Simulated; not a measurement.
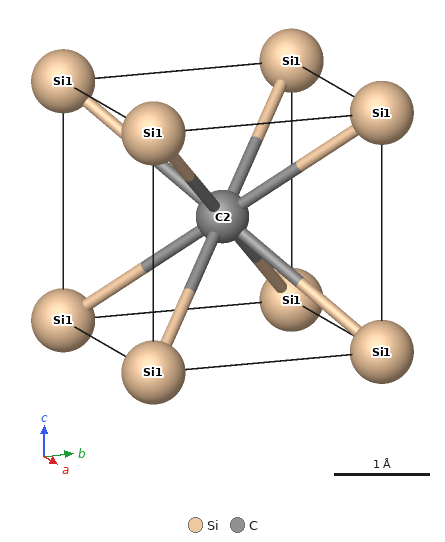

Figure 1. The structure as given in the input (ball-and-stick view of the cell of the calculation, seen slightly off an axis; atoms are numbered from 1 in the order of the input).

Single-point calculation, with input and output: SiC

The run: single-point calculation of SiC (Pm-3m, 2 atoms in the cell). Method and program: DFT, PBE, PAW with the program's default frozen-core files, scalar-relativistic, no spin polarisation.

Its volume is 0.94 times that of the source entry. It belongs to a series of runs on one base structure; here: volume scaled by 0.94, PAW files. Figures and captions count atoms from 1; the log counts them from 0 in places.

The input
```yaml
crystal:
  lattice:
    - [2.5868546899, 0.0, 0.0]
    - [0.0, 2.5868546899, 0.0]
    - [0.0, 0.0, 2.5868546899]
  atoms:
    - { symbol: Si, position: [0.0, 0.0, 0.0] }
    - { symbol: C, position: [0.5, 0.5, 0.5] }
kpoints:
  mp_grid: { grid: [14, 14, 14] }
scf:
  occupations: { method: fermi_dirac, width: 0.08 }
hamiltonian:
  xc: pbe
  pseudopotentials: { kind: paw }
output:
  forces: true
  stress: true
  eigenvalues: true
  populations: true
  write_density: true
  write_potential: true
  elf: true
  volumetric_format: npy
```

Command:
```bash
dft run input.yaml --threads 1 --pin off --max-ram 2048MiB --backend cpu --events-out ev --progress --plain --runs-dir out
```

Output
```
Engine: dft, x86_64-unknown-linux-gnu
Pseudopotentials: kind: paw
Pseudopotential: Si, paw, valence charge 4, recommended cutoff 420 eV (normal), Si.paw
Pseudopotential: C, paw, valence charge 4, recommended cutoff 420 eV (normal), C.paw
Functional definition: PBE
  parameter kappa = 0.804
  parameter beta = 0.06672455060314922
  exchange = pbe_x(kappa = kappa, mu = beta*pi^2/3)
  correlation = pbe_c(beta = beta)
Crystal: 2 atoms, lattice volume = 17.311 Å³
Basis set: ecut = 420 eV, 341 PW (Γ), exchange–correlation on 36×36×36 points (8 copies of the dense FFT grid, shifted against one another)
Bands: 8, of which v1, the nominal top of the filled ones, is band 4 counted from 1 (3 counted from 0)
Symmetry: 48 space group operations
Space group: Pm-3m (ITA 221), of the structure as read, at distance tolerance 2.6e-5 Å
k-points: 120 of 2744
Non-local potential: Si, projectors of the file, l = 0: 2, l = 1: 2, l = 2: 2
Non-local potential: C, projectors of the file, l = 0: 2, l = 1: 2, l = 2: 1
PAW form: soft (Blöchl's): semilocal exchange-correlation on the pseudo side does not see the compensation charge
PAW one-centre angular grid: Si, 110 points (default); XC on 64 Gauss nodes
PAW one-centre angular grid: C, 110 points (default); XC on 64 Gauss nodes
Initial density: superposition of atomic densities (neutral atoms: chi_scale 0, normalization atom), corrected by the library's trained network
Initial wavefunctions: pseudopotential atomic-orbital guess
Functional: x = pbe(κ = 0.804, μ = 0.2195149727645171), c = pbe(β = 0.06672455060314922)
SCF iter   1: F=—  HF=-883.002844 eV  |F-HF|=—  |Δ(HF+E_count)|=         —  Δρ=1.61e-2  dr2=5.78e-2  ethr=1.77e-3  ⟨swp⟩=5.2  Hψ=7083  notcnv=0
preconditioner: auto → none  [metal: Δε(μ)=0.035 eV  Ē_g=12.978 eV  σ=0.080 eV  W_gap=0.11  n_scr=0 (ndim 8)  ℏωp=25.2 eV  f_vac=0.000  D(μ)=0.68/eV (n_scr^D=6)]
SCF iter   2: F=—  HF=-882.988917 eV  |F-HF|=—  |Δ(HF+E_count)|=   1.39e-2  Δρ=6.28e-3  dr2=8.51e-3  ethr=7.22e-4  ⟨swp⟩=1.8  Hψ=2134  notcnv=0
SCF iter   3: F=—  HF=-882.986754 eV  |F-HF|=—  |Δ(HF+E_count)|=   2.16e-3  Δρ=5.68e-4  dr2=1.62e-5  ethr=1.06e-4  ⟨swp⟩=2.0  Hψ=1300  notcnv=0
SCF iter   4: F=—  HF=-882.986800 eV  |F-HF|=—  |Δ(HF+E_count)|=   4.57e-5  Δρ=2.35e-5  dr2=5.53e-8  ethr=2.02e-7  ⟨swp⟩=2.4  Hψ=1464  notcnv=0
iter 5 did not close the SCF: its close was put off for the readings that it lacked (scf_convergence_deferred on its scf_iter line)
SCF iter   5: F=-882.986800 eV  HF=-882.986800 eV  |F-HF|=4.10e-10  |Δ(HF+E_count)|=  3.40e-10  Δρ=3.24e-6  dr2=4.54e-10  ethr=6.92e-10  ⟨swp⟩=2.4  Hψ=1352  notcnv=0
SCF iter   6: F=-882.986800 eV  HF=-882.986800 eV  |F-HF|=4.55e-13  |Δ(HF+E_count)|=  6.40e-10  Δρ=1.83e-7  dr2=1.97e-12  ethr=5.67e-12  ⟨swp⟩=3.6  Hψ=4062  notcnv=0
SCF 1 converged in 6 iterations: F = -882.986800 eV  dr2 = 1.97e-12
  greatest PAW one-centre occupation: 0.703 electrons in one spin orbital (limit 2), on the C atom at site 1 (counted from 0), in its partial waves of l = 0
SCF converged after 6 iterations
Free energy (F): -882.986800 eV
Harris-Foulkes:  -882.986800 eV  (|F-HF|=4.55e-13)
Internal energy: -882.971477 eV  (E = F + TS)
E sigma→0 (E₀):  -882.979138 eV
Entropy (-TS):   -0.015322 eV (-7.661 meV/atom)
Fermi energy:    13.778109 eV
--- Per-component energies (eV) ---
  E_band       = 54.489567
  E_kinetic    = 131.534971
  E_local      = -40.699980  (includes V_loc(G=0)·N_el)
  E_nonlocal   = 52.058212
  E_hartree    = 14.167076
  E_xc         = -105.437758
  E_vxc        = -109.356171  (∫ρ·V_xc dr)
  E_paw        = -610.471148  (= ΣΔE_a)
  E_vpaw       = -7.381626  (= ΣTr[D̂ρ^β])
  E_aug_tail   = 0.000012  (compensation charges beyond the density's cutoff)
  E_ewald      = -324.122861
  E_smearing   = -0.015322  (= −TS)
  E_closure    = 0.000000  (closes the sum)
  Σ components = -882.986800   (vs F -882.986800, Δ=0.00e0)
--- Forces (eV/Å), atoms counted from 1 ---
  atom   1  Si    -0.00000000    -0.00000000    -0.00000000
  atom   2  C      0.00000000    -0.00000000    -0.00000000
  max |Σ_I F_I| component: 5.83e-30 eV/Å
--- Stress (GPa, compression-positive) ---
       12.078219       0.000000       0.000000
        0.000000      12.078219       0.000000
       -0.000000       0.000000      12.078219
  P = ⅓ Tr σ = 12.0782 GPa (120.782 kbar)
--- Band table (eV; the first three rows and the last of 120) ---
  k-point 0: bands = ["-4.4862", "12.5572", "12.5572", "12.5572", "16.0143", "18.5779", "18.5779", "27.3705"]
  k-point 1: bands = ["-4.3837", "11.5561", "12.6311", "12.6311", "16.3503", "18.6808", "19.3431", "27.0866"]
  k-point 2: bands = ["-4.0767", "9.6483", "12.8485", "12.8485", "16.7737", "18.9874", "20.9887", "26.2963"]
  k-point 119: bands = ["6.8089", "8.9937", "8.9937", "8.9937", "12.0936", "12.0936", "12.0936", "15.0887"]
--- Löwdin populations: 2 sites ---
  site symbol       q [e]
     0     Si      3.1925
     1      C      4.6630
  spilling = 0.018057 (of n_electrons = 8.000000)
```

File populations.tsv
```
# site	symbol	l	j	q
# orbitals = lowdin
# n_electrons = 8.000000
# spilling = 0.018057
0	Si	0_3S	-	1.126017
0	Si	1_3P	-	2.066492
1	C	0_2S	-	1.498229
1	C	1_2P	-	3.164805
```

File rho_z.tsv
```
# z_ang	rho[e/angstrom^3]
# format = dft-planar-average/11
# lattice	2.586854690	0.000000000	0.000000000
# lattice	0.000000000	2.586854690	0.000000000
# lattice	0.000000000	0.000000000	2.586854690
# sites	2
# site	14	0.000000000	0.000000000	0.000000000
# site	6	1.293427345	1.293427345	1.293427345
0.000000	3.058955e-1
0.143714	3.155868e-1
0.287428	3.429695e-1
0.431142	3.839583e-1
0.574857	4.341897e-1
0.718571	4.894259e-1
0.862285	5.429846e-1
1.005999	5.844547e-1
1.149713	6.065401e-1
1.293427	6.124118e-1
1.437141	6.065401e-1
1.580856	5.844547e-1
1.724570	5.429846e-1
1.868284	4.894259e-1
2.011998	4.341897e-1
2.155712	3.839583e-1
2.299426	3.429695e-1
2.443141	3.155868e-1
```

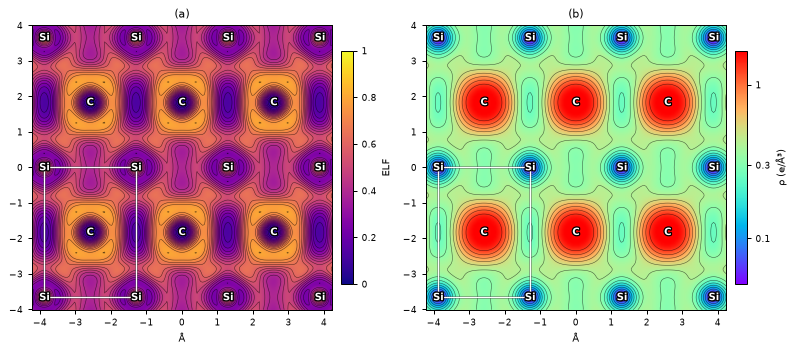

Figure 2. (a) electron localisation function; (b) valence charge density (pseudo) on the (011) plane of the conventional cell. The section cuts through Si and C sites. Si–C (2.24 Å): ρ at the midpoint is about 0.46 e/Å³; the ELF peaks at about 0.80 between the atoms, which marks localised, shared-pair bonding. Away from the nuclei the density in this plane falls to 0.25 e/Å³ at its lowest. In a PAW calculation such maps are meaningful between the atoms, not at the nuclei.

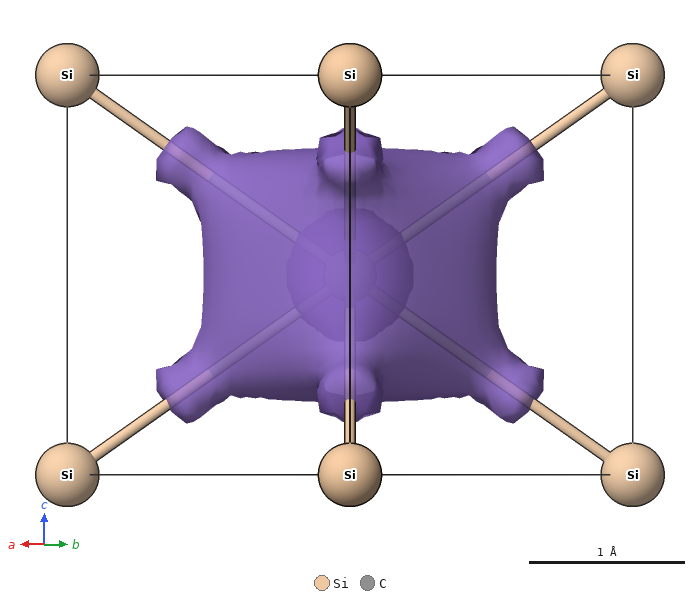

Figure 3. Isosurface of the ELF at 0.6 (purple), seen along [110]. Only the valence region is drawn (cores and ρ < 0.01 e/Å³ removed). Sticks mark near contacts. The outline is the cell set on symmetry axes.

Summary

- outcome: converged
- space group (tolerance 0.01 Å): Pm-3m (221)
- electrons treated: 8
- free energy: −882.9868 eV
- Fermi energy: 13.778 eV
- pressure: 12.08 GPa
- largest force (length of the vector): under 0.001 eV/Å
- hardware: 1 thread of Intel Xeon (Granite Rapids), 64 GiB of memory available, shared host
- wall time: 0.92 s
- peak memory: 0.34 GiB

Notes

The cell is under a pressure of 12.1 GPa at this level, so it is not at its equilibrium volume.
